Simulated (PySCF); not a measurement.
## Ho⁺: atomic calculation

Ho⁺, configuration 1s2 2s2 2p6 3s2 3p6 3d10 4s2 4p6 4d10 4f11 5s2 5p6 6s1, multiplicity 5. Computed at this level: unrestricted HF, cc-pwCVTZ-X2C, spin-free X2C-1e, Gaussian nucleus (PySCF).

### Output (extracts)
```
damping factor = 0
level_shift factor = 0
DIIS = <class 'pyscf.scf.diis.CDIIS'>
diis_start_cycle = 1
diis_space = 10
diis_damp = 0
SCF conv_tol = 1e-09
SCF conv_tol_grad = None
number electrons alpha = 35  beta = 31
cycle= 1 E= -12611.0656013419  delta_E= -0.0099  |g|= 0.0365  |ddm|= 0.0268
cycle= 2 E= -12611.0656869951  delta_E= -8.57e-05  |g|= 0.00555  |ddm|= 0.00461
cycle= 3 E= -12611.0656885051  delta_E= -1.51e-06  |g|= 0.00621  |ddm|= 0.0025
cycle= 4 E= -12611.0656912346  delta_E= -2.73e-06  |g|= 0.000626  |ddm|= 0.00103
cycle= 5 E= -12611.0656914901  delta_E= -2.55e-07  |g|= 0.00022  |ddm|= 0.000882
cycle= 6 E= -12611.0656915316  delta_E= -4.16e-08  |g|= 6.59e-05  |ddm|= 0.000498
cycle= 7 E= -12611.0656915382  delta_E= -6.55e-09  |g|= 2.71e-05  |ddm|= 0.000184
cycle= 8 E= -12611.0656915428  delta_E= -4.66e-09  |g|= 1.41e-05  |ddm|= 0.000213
cycle= 9 E= -12611.0656915447  delta_E= -1.87e-09  |g|= 4e-06  |ddm|= 0.000197
cycle= 10 E= -12611.0656915448  delta_E= -5.46e-11  |g|= 9.14e-07  |ddm|= 5.07e-05
converged SCF energy = -12611.0656915448  <S^2> = 6.0042516  2S+1 = 5.0017004
```

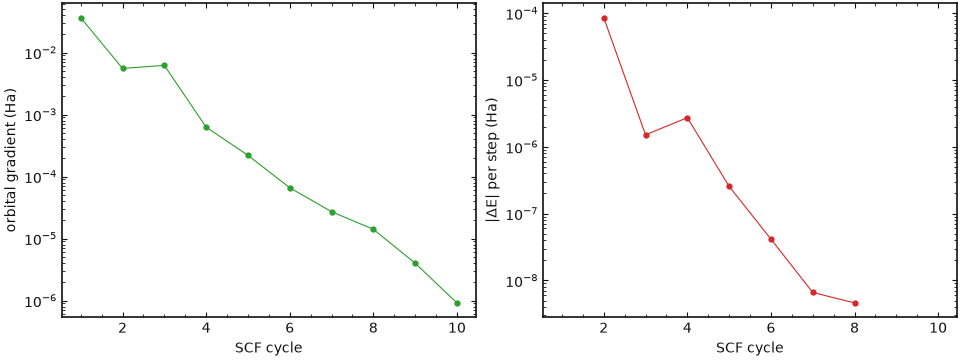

**Figure 1.** Convergence: orbital gradient and change of the energy from step to step (the smallest changes aren't drawn) against the SCF cycle. The residual falls almost steadily, with no more than small rises or pauses. It goes from 0.036 to 9.1×10⁻⁷ in 10 steps.

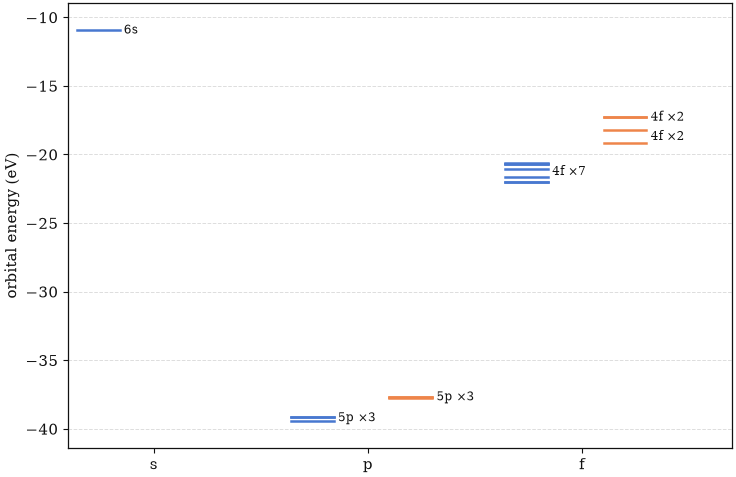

**Figure 2.** Orbital energies of the mean field, from the top down to −39.4 eV, by angular momentum, α spin at the left of each column and β at the right; ×n counts the orbitals under one label. The highest filled orbital is 6s α at −11.0 eV, the lowest empty one s β at −4.79 eV.

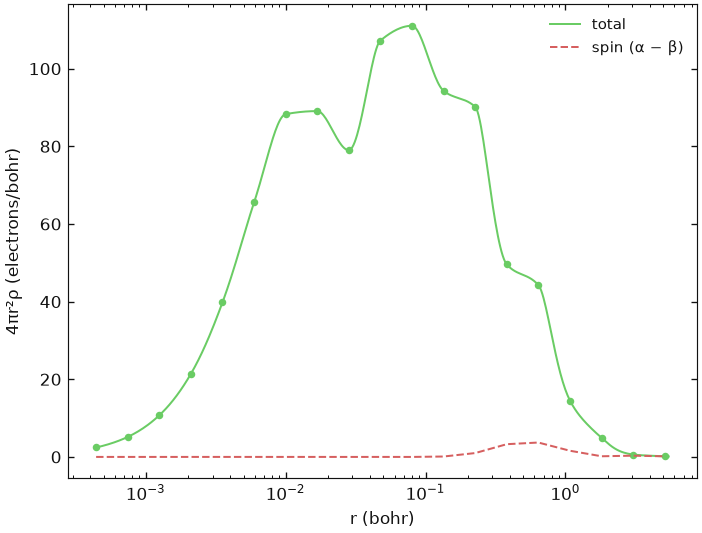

**Figure 3.** Spherically averaged radial density 4πr²ρ of the mean field and its spin part; markers are the stored points, which are sparse, and the line is a monotone interpolation between them. The largest stored value is 111 electrons/bohr at r = 0.080 bohr. Root-mean-square radii of the shells: 4p 0.587, 4d 0.646, 4f 0.931, 5s 1.38, 5p 1.64, 6s 4.12 bohr.

### Input file
```python
from pyscf import gto, scf, dft, mp, cc
import basis_set_exchange as bse
mol = gto.M(atom="Ho 0 0 0", charge=1, spin=4, symmetry="D2h",
            basis=gto.basis.parse(bse.get_basis("cc-pwCVTZ-X2C", elements=["Ho"], fmt="nwchem", header=False)),
            nucmod="G")
mf = scf.UHF(mol).sfx2c1e()
mf.irrep_nelec = {'Ag': (10, 9), 'B1g': (2, 2), 'B2g': (2, 2), 'B3g': (2, 2), 'Au': (1, 1), 'B1u': (6, 6), 'B2u': (6, 5), 'B3u': (6, 4)}
mf.kernel()
```

The script is an equivalent of what the driver set up; the driver started from orbitals of its own, so the log can be shorter than this script's would be, and it computed the properties (radii, ⟨L²⟩, response) afterwards. It held the occupations shell by shell, which the script's counts by irreducible representation don't always enforce.

The run was one of a batch that the task file lists, launched with:
```bash
OMP_NUM_THREADS=2 python <driver script> TASK.json OUT
```

### Summary

- outcome: converged
- total energy: −12611.0657 hartree
- ⟨S²⟩: 6.004
- ⟨L²⟩: 34.03
- SCF iterations: 10
- hardware: 2 threads of Arm Neoverse V1, 23 GiB of memory available, shared host
- wall time: 17 s (CPU time 33 s)

### Remarks

Radii and densities are those of the two-component orbitals, without the picture-change correction, so the innermost s shells come out slightly too small (about 1 % for 1s near Z = 40, more for heavier atoms). ⟨L²⟩ departs from that of the intended term, so the determinant mixes terms.
